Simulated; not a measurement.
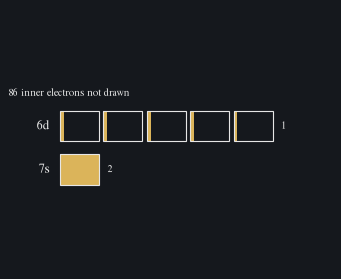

*The outer shells as the input fills them: a box for each of the 2l + 1 orbitals, shaded by the share of the shell that is filled, with the electron count at the right.*

**Atomic calculation, with input and output: Th⁺**

The Th⁺ ion in the configuration [Rn] 6d1 7s2. Computed at this level: non-relativistic Kohn-Sham, LDA (Slater exchange, Perdew-Wang correlation), spin-unpolarised, spherical densities, point nucleus (the in-house radial solver).

## Input file
```
Z 90
configuration [Rn] 6d1 7s2
relativity non-relativistic
functional lda,pw
spin unpolarised
nucleus point
mesh_step 0.02
max_iterations 69
```

Energies in input and log are in hartree, lengths in bohr.

The run was one of a batch that the task file lists, launched with:
```bash
python <driver script> task.json out
```

## Log
```
1s      1   2.0000       -3524.73414766
2s      1   2.0000        -608.64765183
2p      1   6.0000        -588.51474302
3s      1   2.0000        -152.37551834
3p      1   6.0000        -142.55162315
3d      1  10.0000        -124.14248791
4s      1   2.0000         -38.10907699
4p      1   6.0000         -33.62023870
4d      1  10.0000         -25.25021704
4f      1  14.0000         -13.69241626
5s      1   2.0000          -8.58051138
5p      1   6.0000          -6.87612341
5d      1  10.0000          -3.91864812
6s      1   2.0000          -1.61774444
6p      1   6.0000          -1.12551230
6d      1   1.0000          -0.42459989
7s      1   2.0000          -0.33606105
Etot -24353.500559419514
Ekin 24346.57277836919
Encl -57748.12875701773
Eh 9457.515000825144
Exc -409.45958159611814
err 2.3829974076279868e-09
it 14
```

## Outcome

- outcome: converged
- total energy: −24353.5006 hartree
- kinetic energy: 24346.5728 hartree
- electron–nucleus energy: −57748.1288 hartree
- Hartree energy: 9457.5150 hartree
- exchange–correlation energy: −409.459582 hartree
- radius at density 0.001 e/bohr³: 5.30 bohr
- SCF iterations: 14
- hardware: 1 thread of Arm Neoverse V2, 108 GiB of memory available, shared host

## What is odd here

A numerical setting was moved from its usual value: mesh step h = 0.02. The program ran to the end, and its total energy equals that of the same run with the usual input (−24353.50056 hartree) within 10⁻⁵ hartree, so the oddity leaves no trace in it. Relativity is left out, which matters for an atom this heavy.

Cost: of two timed runs behind this, the shorter took 0.06 s of wall time and the longer 0.13 s, on one thread of Arm Neoverse V2. The machines were shared, so the times are rough.
